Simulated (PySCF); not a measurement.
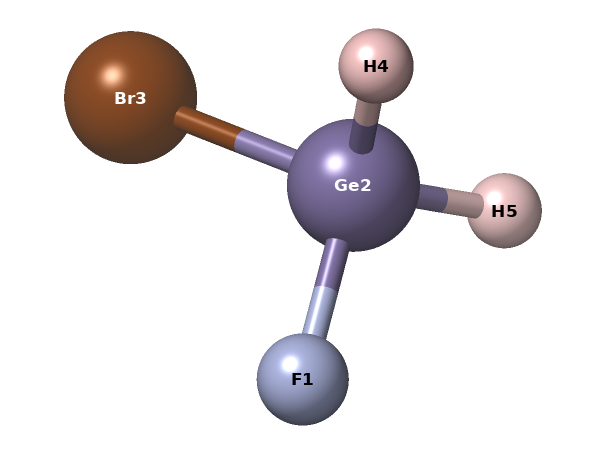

The geometry was computed by an optimisation with PBE0-D3(BJ)/def2-SVP. No frequency run is at hand to confirm it as a minimum.

List the bonds and their lengths.

```tsv
bond	length (Å)
F1–Ge2	1.735
Ge2–Br3	2.290
Ge2–H4	1.530
Ge2–H5	1.530
```

The PBE0-D3(BJ)/def2-SVP geometry optimisation behind this (5 atoms in its input) needed 27 s of wall time on one thread of Arm Neoverse N1, with a peak memory of 0.36 GiB. The host was shared, so the time is rough.
